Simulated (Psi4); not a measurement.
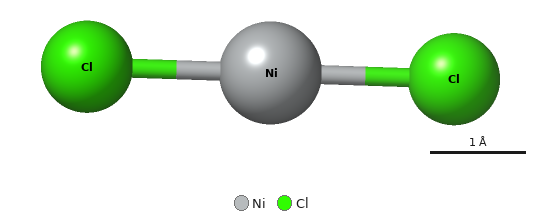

Fig. 1: The structure (ball-and-stick view, seen at a tilt). Sticks mark near contacts. Bond lengths as drawn: Cl–Ni 1.93 to 1.94 Å.

**Run report: NiCl₂, single-point calculation**

System: NiCl₂, multiplicity 3.
Method: ZAPT2/aug-cc-pVTZ, ROHF, sfX2C (Psi4 1.11).

The run did not end well. The geometry comes from this level: GFN2-xTB.

## Input file (job.dat)
```
memory 1600 MB

molecule mol {
  0 3
  Ni    -0.000280    -0.000160     0.000290
  Cl    -0.015060    -0.019000     1.934770
  Cl     0.015340     0.019160    -1.935060
  units angstrom
  no_reorient
  no_com
}

set basis aug-cc-pVTZ
set reference rohf
set scf_type df
set freeze_core true
set diis_max_vecs 15
set qc_module detci
set relativistic x2c

e_tot, wfn = energy('zapt2', return_wfn=True)
```

Hardware: 1 thread of Intel Xeon (Granite Rapids), 16 GiB of memory available, shared host.

Launch command:
```bash
psi4 -n 1 job.dat job.out
```

## Output
```
Psi4 1.11 release

Relativistic analytic gradients are not implemented yet, re-routing to finite differences.

   => Loading Basis Set <=

    Name: AUG-CC-PVTZ
    Role: ORBITAL
    Keyword: BASIS

         ---------------------------------------------------------
                                   SCF
                             ROHF Reference
                        1 Threads,   1525 MiB Core
         ---------------------------------------------------------

  ==> Geometry <==

    Molecular point group: c1
    Full point group: C1

    Geometry (in Angstrom), charge = 0, multiplicity = 3:

       Center              X                  Y                   Z               Mass
    ------------   -----------------  -----------------  -----------------  -----------------
         NI          -0.000280000000    -0.000160000000     0.000290000000    57.935342410000
         CL          -0.015060000000    -0.019000000000     1.934770000000    34.968852682000
         CL           0.015340000000     0.019160000000    -1.935060000000    34.968852682000

  Running in c1 symmetry.

  Rotational constants: A = 2195466.65388  B =      0.06437  C =      0.06437 [cm^-1]
  Rotational constants: A = 65818434462.46853  B =   1929.80311  C =   1929.80305 [MHz]
  Nuclear repulsion =  299.856434709305063

  Charge       = 0
  Multiplicity = 3
  Electrons    = 62
  Nalpha       = 32
  Nbeta        = 30

  ==> Algorithm <==

  SCF Algorithm Type is DF.
  DIIS enabled.
  MOM disabled.
  Fractional occupation disabled.
  Guess Type is SAD.
  Energy threshold   = 1.00e-08
  Density threshold  = 1.00e-08
  Integral threshold = 1.00e-12

  ==> Primary Basis <==

  Basis Set: AUG-CC-PVTZ
    Blend: AUG-CC-PVTZ
    Number of shells: 57
    Number of basis functions: 193
    Number of Cartesian functions: 237
    Spherical Harmonics?: true
    Max angular momentum: 4

   => Loading Basis Set <=

    Name: (AUG-CC-PVTZ AUX)
    Role: JKFIT
    Keyword: DF_BASIS_SCF

   => Loading Basis Set <=

    Name: (AUG-CC-PVTZ AUX)
    Role: DECON
    Keyword: BASIS_RELATIVISTIC

  ==> Integral Setup <==

  DFHelper Memory: AOs need 0.168 GiB; user supplied 1.118 GiB.
  SCF_SUBTYPE=INCORE selected. In-core MEM_DF algorithm will be used.
  Using in-core AOs.

  ==> MemDFJK: Density-Fitted J/K Matrices <==

    J tasked:                   Yes
    K tasked:                   Yes
    wK tasked:                   No
    Memory [MiB]:              1144
    Algorithm:                 Core
    Schwarz Cutoff:           1E-12
    Mask sparsity (%):       0.0161
    Fitting Condition:        1E-10

   => Auxiliary Basis Set <=

  Basis Set: (AUG-CC-PVTZ AUX)
    Blend: AUG-CC-PVTZ-JKFIT + DEF2-UNIVERSAL-JKFIT
    Number of shells: 142
    Number of basis functions: 556
    Number of Cartesian functions: 737
    Spherical Harmonics?: true
    Max angular momentum: 6

 OEINTS: Using relativistic (X2C) overlap, kinetic, and potential integrals.
         ------------------------------------------------------------
         Spin-Free X2C Integrals at the One-Electron Level (SFX2C-1e)
         ------------------------------------------------------------

  ==> X2C Options <==

    Computational Basis: AUG-CC-PVTZ
    X2C Basis: (AUG-CC-PVTZ AUX)
    The X2C Hamiltonian will be computed in the X2C Basis

    Comparing only 193 out of 306 elements of H_Dirac

    The 1-norm of |H_X2C - H_Dirac| is: 352.899991753175

    WARNING: The X2C and Dirac Hamiltonians have substatially different eigenvalues!
             This is probably caused by the recontraction of the basis set.

  Minimum eigenvalue in the overlap matrix is 9.9027874598E-05.
  Reciprocal condition number of the overlap matrix is 1.5223712898E-05.
    Using symmetric orthogonalization.

  ==> Pre-Iterations <==

  SCF Guess: Superposition of Atomic Densities via on-the-fly atomic UHF (no occupation information).

   -------------------------
    Irrep   Nso     Nmo
   -------------------------
     A        193     193
   -------------------------
    Total     193     193
   -------------------------

  ==> Iterations <==

                           Total Energy        Delta E     RMS |[F,P]|

   @DF-ROHF iter SAD: -2436.17803219631378   -2.43618e+03   0.00000e+00
   @DF-ROHF iter   1: -2433.81333640931234    2.36470e+00   1.74083e-02 DIIS
   @DF-ROHF iter   2: -2403.03904087991032    3.07743e+01   2.85476e-02 DIIS
   @DF-ROHF iter   3: -2435.35689323578072   -3.23179e+01   1.21310e-02 DIIS
   @DF-ROHF iter   4: -2438.26538677901772   -2.90849e+00   2.34519e-03 DIIS
   @DF-ROHF iter   5: -2438.35538587032352   -8.99991e-02   2.71127e-03 DIIS
   @DF-ROHF iter   6: -2438.41846589986199   -6.30800e-02   1.63506e-03 DIIS
   @DF-ROHF iter   7: -2438.45930472146028   -4.08388e-02   2.65123e-04 DIIS
   @DF-ROHF iter   8: -2438.46021997963817   -9.15258e-04   8.55196e-05 DIIS
   @DF-ROHF iter   9: -2438.46057087998088   -3.50900e-04   2.69202e-05 DIIS
   @DF-ROHF iter  10: -2438.46059622334496   -2.53434e-05   1.67024e-05 DIIS
   @DF-ROHF iter  11: -2438.46059892188623   -2.69854e-06   1.03054e-05 DIIS
   @DF-ROHF iter  12: -2438.46060104860999   -2.12672e-06   2.83698e-06 DIIS
   @DF-ROHF iter  13: -2438.46060121145865   -1.62849e-07   1.00910e-06 DIIS
   @DF-ROHF iter  14: -2438.46060123689858   -2.54399e-08   2.67916e-07 DIIS
   @DF-ROHF iter  15: -2438.46060123976531   -2.86673e-09   9.83104e-08 DIIS
   @DF-ROHF iter  16: -2438.46060124011910   -3.53793e-10   3.27757e-08 DIIS
   @DF-ROHF iter  17: -2438.46060124014502   -2.59206e-11   5.15569e-09 DIIS
  Energy and wave function converged.

  ==> Post-Iterations <==

    Orbital Energies [Eh]
    ---------------------

    Doubly Occupied:

       1A   -308.448154     2A   -105.218272     3A   -105.218195
       4A    -38.634834     5A    -33.257998     6A    -33.242703
       7A    -33.242703     8A    -10.621484     9A    -10.621386
      10A     -8.035015    11A     -8.034915    12A     -8.033499
      13A     -8.033499    14A     -8.033404    15A     -8.033404
      16A     -5.047606    17A     -3.386511    18A     -3.364989
      19A     -3.364989    20A     -1.117996    21A     -1.089656
      22A     -0.761400    23A     -0.702595    24A     -0.702595
      25A     -0.516436    26A     -0.510392    27A     -0.498610
      28A     -0.498610    29A     -0.484903    30A     -0.484903

    Singly Occupied:

      31A     -0.268663    32A     -0.268663

    Virtual:

      33A      0.018587    34A      0.031468    35A      0.031468
      36A      0.035170    37A      0.087373    38A      0.106389
      39A      0.106389    40A      0.112423    41A      0.115908
      42A      0.115908    43A      0.122052    44A      0.127624
      45A      0.127624    46A      0.159568    47A      0.159568
      48A      0.168336    49A      0.212972    50A      0.216373
      51A      0.216373    52A      0.234301    53A      0.273447
      54A      0.273447    55A      0.331419    56A      0.345260
      57A      0.345260    58A      0.361685    59A      0.367898
      60A      0.367898    61A      0.437625    62A      0.437625
      63A      0.447332    64A      0.476894    65A      0.493501
      66A      0.493501    67A      0.521666    68A      0.521666
      69A      0.562893    70A      0.608289    71A      0.608289
      72A      0.727697    73A      0.728436    74A      0.728437
      75A      0.841930    76A      0.865494    77A      0.865494
      78A      0.905785    79A      0.905785    80A      0.920987
      81A      0.920987    82A      0.924964    83A      0.963264
      84A      0.963264    85A      1.008159    86A      1.008159
      87A      1.014363    88A      1.065000    89A      1.085654
      90A      1.085655    91A      1.088309    92A      1.113900
      93A      1.113900    94A      1.143302    95A      1.143302
      96A      1.176321    97A      1.176321    98A      1.296594
      99A      1.304905   100A      1.304905   101A      1.456046
     102A      1.456046   103A      1.480249   104A      1.509301
     105A      1.509301   106A      1.520293   107A      1.520293
     108A      1.620863   109A      1.620863   110A      1.758786
     111A      1.804783   112A      1.804783   113A      1.949705
     114A      2.076351   115A      2.076351   116A      2.111042
     117A      2.111043   118A      2.293168   119A      2.350117
     120A      2.506431   121A      2.550696   122A      2.550696
     123A      2.561073   124A      2.561073   125A      2.628202
     126A      2.628202   127A      2.694325   128A      2.694325
     129A      2.758669   130A      2.792568   131A      2.818981
     132A      2.818981   133A      2.825208   134A      2.825208
     135A      3.060282   136A      3.060282   137A      3.062265
     138A      3.062265   139A      3.066719   140A      3.066719
     141A      3.139454   142A      3.144571   143A      3.144571
     144A      3.186176   145A      3.319868   146A      3.319868
     147A      3.375080   148A      3.375080   149A      3.570697
     150A      3.771312   151A      4.106024   152A      4.106024
     153A      4.270276   154A      4.270276   155A      4.279067
     156A      4.279067   157A      4.471589   158A      4.671229
     159A      4.734578   160A      4.734579   161A      5.307023
     162A      5.307023   163A      5.317986   164A      5.317986
     165A      5.360750   166A      5.360750   167A      5.559194
     168A      5.559194   169A      5.733322   170A      6.146364
     171A      6.146364   172A      6.269227   173A      6.569243
     174A      6.569244   175A      7.201138   176A      7.308421
     177A      8.019030   178A     13.057020   179A     13.057020
     180A     13.128878   181A     13.128878   182A     13.291080
     183A     13.291080   184A     13.310900   185A     14.555560
     186A     14.555560   187A     14.578358   188A     14.578358
     189A     14.584620   190A     14.584620   191A     14.697421
     192A     14.697421   193A     14.925685

    Final Occupation by Irrep:
              A
    DOCC [    30 ]
    SOCC [     2 ]
    NA   [    32 ]
    NB   [    30 ]

  @DF-ROHF Final Energy: -2438.46060124014502

   => Energetics <=

    Nuclear Repulsion Energy =            299.8564347093050628
    One-Electron Energy =               -3976.5720319470219692
    Two-Electron Energy =                1238.2549959975717684
    Total Energy =                      -2438.4606012401450243

Computation Completed

Properties will be evaluated at   0.000000,   0.000000,   0.000000 [a0]

Properties computed using the SCF density matrix

 Multipole Moments:

 ------------------------------------------------------------------------------------
     Multipole            Electronic (a.u.)      Nuclear  (a.u.)        Total (a.u.)
 ------------------------------------------------------------------------------------

 L = 1.  Multiply by 2.5417464519 to convert [e a0] to [Debye]
 Dipole X            :          0.0052211           -0.0058204           -0.0005992
 Dipole Y            :          0.0029785           -0.0033259           -0.0003474
 Dipole Z            :         -0.0044776            0.0060282            0.0015506
 Magnitude           :                                                    0.0016983

 ------------------------------------------------------------------------------------

	total time  =         13 seconds =       0.22 minutes
   => Loading Basis Set <=

    Name: (AUG-CC-PVTZ AUX)
    Role: DECON
    Keyword: BASIS_RELATIVISTIC

 MINTS: Wrapper to libmints.

   Calculation information:
      Number of threads:                 1
      Number of atoms:                   3
      Number of AO shells:              57
      Number of SO shells:              57
      Number of primitives:            349
      Number of atomic orbitals:       237
      Number of basis functions:       193

      Number of irreps:                  1
      Integral cutoff                 1.00e-12
      Number of functions per irrep: [ 193 ]

 OEINTS: Overlap, kinetic, potential, dipole, and quadrupole integrals
         stored in file 35.

      Computing two-electron integrals...done
      Computed 153562452 non-zero two-electron integrals.
        Stored in file 33.

         ---------------------------------------------------------
                          Configuration Interaction
                            (a 'D E T C I' module)

         ---------------------------------------------------------

Warning: iopen=0,opentype!=closed. Making iopen=1

   ==> Parameters <==

    EX LEVEL       =       24      H0 BLOCKSIZE  =        1
    VAL EX LEVEL   =        0      H0 GUESS SIZE =        1
    H0COUPLINGSIZE =        0      H0 COUPLING   =       NO
    MAXITER        =       24      NUM PRINT     =       20
    NUM ROOTS      =        1      ICORE         =        1
    PRINT LVL      =        1      FCI           =      YES
    R CONV         = 1.00e-04      MIXED         =      YES
    E CONV         = 1.00e-06      MIXED4        =      YES
    R4S            =       NO      REPL OTF      =       NO
    DIAG METHOD    =      SEM      FOLLOW ROOT   =        0
    PRECONDITIONER = DAVIDSON      UPDATE        = DAVIDSON
    S              =   1.0000      Ms0           =       NO
    GUESS VECTOR   =     UNIT      OPENTYPE      = HIGHSPIN
    COLLAPSE SIZE  =        1      HD AVG        = ORB_ENER
MPN options:
    MPN            =      YES      MPN SCHMIDT   =       NO
    ZAPTN          =      YES      MPN WIGNER    =      YES
    PERT Z         =   1.0000
    MAX NUM VECS   =        2      REF SYM       =     AUTO
    IOPEN        =      YES

    EX ALLOW       =  1  1  1  1  1  1  1  1  1  1  1  1  1  1  1  1  1  1  1  1  1  1  1  1
    STATE AVERAGE  =  0(1.00)

   ==> CI Orbital and Space information <==

   ------------------------------------
               Space    Total     A
   ------------------------------------
                 Nso      193   193
                 Nmo      193   193
               Ndocc       30    30
               Nsocc        2     2
   ------------------------------------
              CI Spaces
   ------------------------------------
        Dropped DOCC       19    19
              Active      174   174
        Dropped UOCC        0     0
   ------------------------------------

   ==> Setting up CI strings <==
```

## What the run reported

| quantity | value |
| --- | --- |
| outcome | stopped at the time limit |
| wall time | 6.2 min |
| peak memory | 1.1 GiB |

Settings chosen away from the usual ones: diis_max_vecs set to 15; qc_module set to detci. The run was cut off by its time limit, so the output is incomplete.
